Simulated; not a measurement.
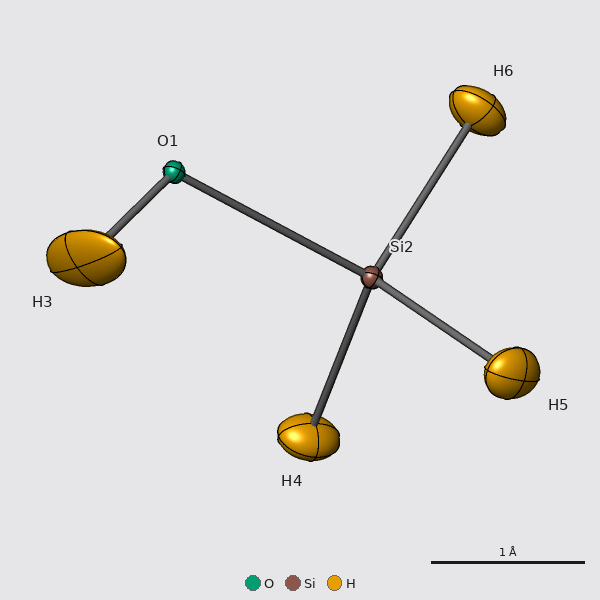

Displacement ellipsoids at the 50 % level, from the internal vibrations of the free molecule (harmonic, no overall translation or rotation; no half-axis is drawn under 0.075 Å). Vibrations computed with RKS PBE0-D4/def2-TZVP. Temperature: 0 K (zero-point motion alone).

Give the displacement parameters, one line for each set of equivalent atoms.

| atom | U_eq (Å²) | rms amplitudes (Å) |
| --- | --- | --- |
| O1 | 0.00047 | 0.012, 0.021, 0.028 |
| Si2 | 0.00016 | 0.011, 0.011, 0.016 |
| H3 | 0.0309 | 0.065, 0.138, 0.264 |
| H4, H5 | 0.0134 | 0.086, 0.115, 0.140 |
| H6 | 0.0133 | 0.085, 0.118, 0.137 |

Run time: the PBE0-D4/def2-TZVP vibrational analysis behind this (6 atoms in its input) took 11 s (wall time) on 4 threads of AMD EPYC 7R13. The host was shared, and the program was a development build.
